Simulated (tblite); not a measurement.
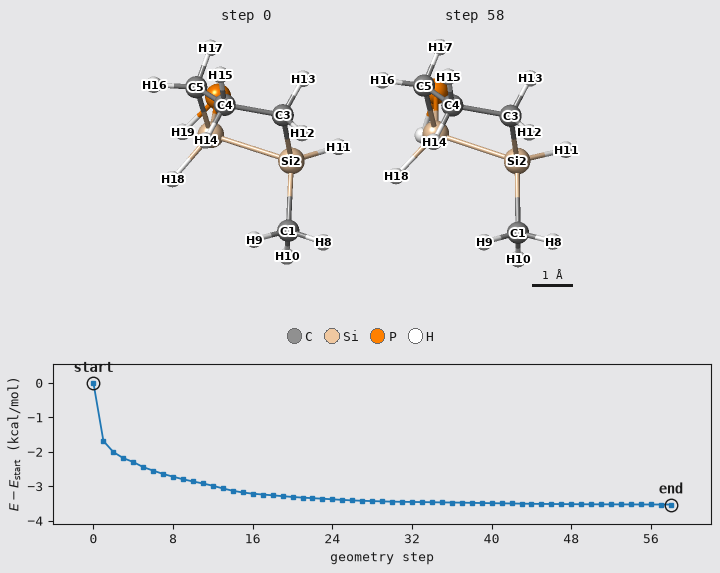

First and last geometry of a relaxation of C₄H₁₂PSi₂ (multiplicity 2), with the history of the run. A ball-and-stick model, seen from a free direction.

All numbers below come from GFN2-xTB geometry optimisation, gas phase in tblite. 

**What do the curves and the structures tell?**

It converged. The atom that moves furthest after the best rigid fit is an H atom (0.33 Å). By element the largest moves are H 0.33 Å, P 0.30 Å, Si 0.08 Å, C 0.07 Å. Near-neighbour distances that change, for instance: C–Si 1.837 → 1.904 Å, H–P 1.428 → 1.386 Å, P–Si 2.213 → 2.195 Å, C–H 1.105 → 1.090 Å. Among the angles between lasting bonds that change: C–Si–H 114.2° → 108.7°, Si–Si–P 113.7° → 118.2°, Si–Si–H 115.2° → 119.6°. Among other motions, torsion angles change about P–Si by about 30°. The energy falls by 3.53 kcal/mol in 58 geometry steps.

```tsv
step	E − E(0), kcal/mol
0	0.00
1	-1.68
2	-2.00
3	-2.18
4	-2.29
5	-2.44
6	-2.54
7	-2.64
8	-2.72
9	-2.79
10	-2.86
13	-3.06
15	-3.18
18	-3.26
20	-3.31
23	-3.36
25	-3.39
28	-3.43
30	-3.44
33	-3.46
35	-3.47
38	-3.48
40	-3.49
43	-3.50
45	-3.51
48	-3.52
50	-3.52
53	-3.52
55	-3.52
58	-3.53
```

Run time: the GFN2-xTB geometry optimisation behind this (19 atoms in its input) took 0.6 s on one thread of Arm Neoverse V1, with a peak memory of 0.18 GiB. The host was shared, so the time is rough.
